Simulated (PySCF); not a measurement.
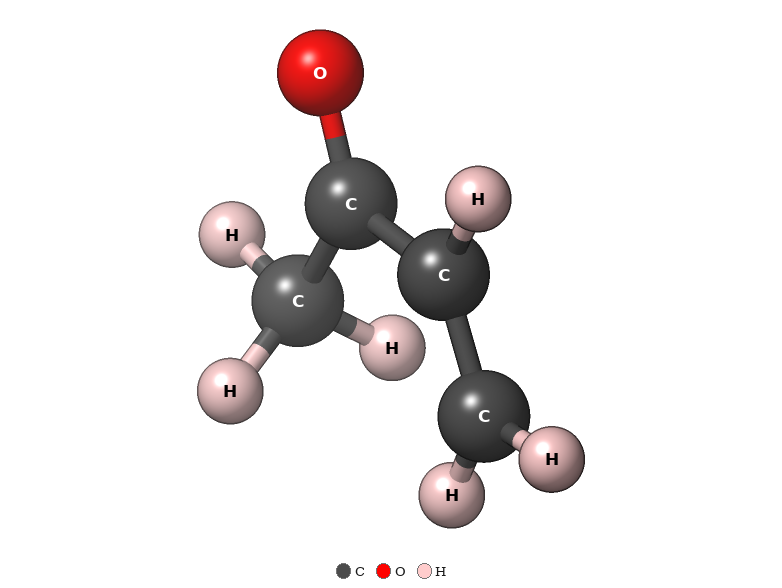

The computed structure is the end point of a GFN2-xTB optimisation. No frequency run is at hand to confirm it as a minimum. Properties computed with ωB97X-D/def2-SVPD, gas phase (PySCF 2.14.0). Excitations: vertical, linear response.

Computed properties:

The species is C₄H₆O (`C=CC(C)=O`).
- dipole moment: 3.47 D
- HOMO energy (Kohn–Sham orbital): −9.37 eV
- LUMO energy (Kohn–Sham orbital): 0.04 eV
- HOMO–LUMO gap: 9.41 eV
- mean static polarisability: 52.4 bohr³
- lowest vertical singlet excitation: 3.86 eV
- its oscillator strength: 0.000
- brightest of the 8 lowest singlets: 6.44 eV
- its oscillator strength: 0.37

The TDDFT wB97X-D/def2-SVPD run behind this (11 atoms in its input) took 12 s of wall time on one thread (processor not recorded).
